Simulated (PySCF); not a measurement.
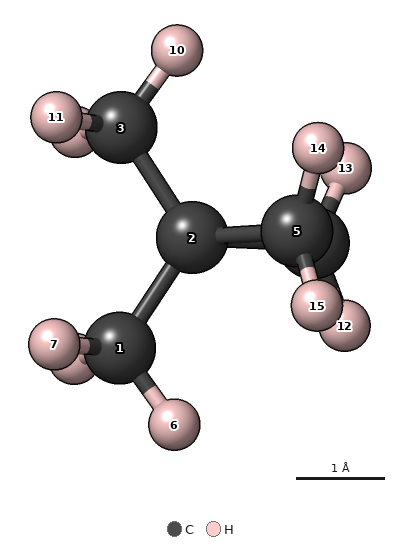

*The input geometry (ball-and-stick view, seen at a tilt; atoms are numbered from 1 in the order of the input).*

Bond lengths as drawn: C–C 1.50 to 1.51 Å and C–H 1.08 to 1.09 Å.

Single-point calculation, with input and output: C5H10

C5H10 (1,1-dimethylcyclopropane), SMILES CC1(C)CC1, computed with B2PLYP/6-31G*, RKS (PySCF 2.14.0).

The geometry comes from this level: GFN2-xTB.

The input (calc.py):
```python
# 1,1-dimethylcyclopropane
from pyscf import gto, dft, mp

mol = gto.M(
    atom='''
C   -1.129190  -0.851540  -0.642290
C    0.009800  -0.054110  -0.048010
C    1.371650  -0.479980  -0.548140
C   -0.113190   0.411590   1.372710
C   -0.216270   1.399540   0.246030
H   -2.085940  -0.507240  -0.257630
H   -1.137920  -0.750740  -1.726900
H   -1.020440  -1.907780  -0.398950
H    1.551890  -1.527740  -0.310780
H    2.157180   0.116250  -0.090330
H    1.433910  -0.360300  -1.629050
H   -1.011700   0.167250   1.919330
H    0.773640   0.430670   1.988260
H    0.601050   2.089000   0.097080
H   -1.184460   1.825130   0.028670
''',
    max_memory=1860,
    basis='6-31g*',
    verbose=3,
)

calc0 = dft.RKS(mol, xc='0.53*HF + 0.47*B88, 0.73*LYP')
calc0.grids.level = 5
calc0.conv_tol = 1e-10
calc0.kernel()
if not calc0.converged:
    calc0 = calc0.newton().run(calc0.mo_coeff, calc0.mo_occ)

pt = mp.MP2(calc0, frozen=5).run()
etot = calc0.e_tot + 0.27 * pt.e_corr
print('PT2 part  %.8f' % (0.27 * pt.e_corr))
print('Final energy', etot)
```

Machine: 1 thread of Intel Xeon @ 2.70GHz, 189 GiB of memory available, shared host.

Launched with:
```bash
OMP_NUM_THREADS=1 python calc.py
```

Log:
```
converged SCF energy = -196.046696801616
E(RMP2) = -196.837651136517  E_corr = -0.790954334901367
E(SCS-RMP2) = -196.83034773628  E_corr = -0.783650934664643
PT2 part  -0.21355767
Final energy -196.26025447203895
```

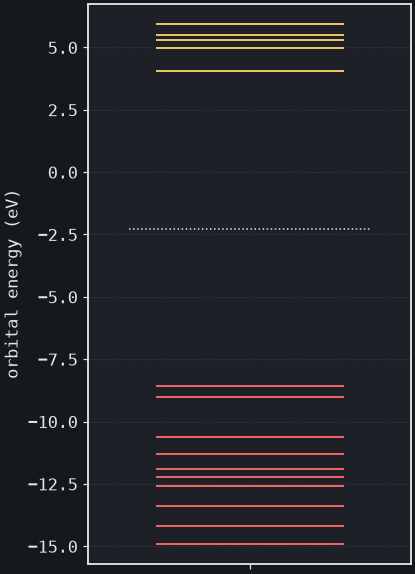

*Orbital energies near the frontier; the dotted line parts filled from empty levels, and levels within 0.02 eV of each other stand side by side.*

Highest filled −8.57 eV, lowest empty 4.04 eV, 12.61 eV apart.

Key numbers:

| quantity | value |
| --- | --- |
| outcome | converged |
| total energy | −196.260254 hartree |
| SCF energy | −196.046697 hartree |
| basis functions | 90 |
| HOMO | −8.57 eV |
| LUMO | 4.04 eV |
| dipole moment | 0.10 D |
| wall time | 27 s |
| peak memory | 0.47 GiB |
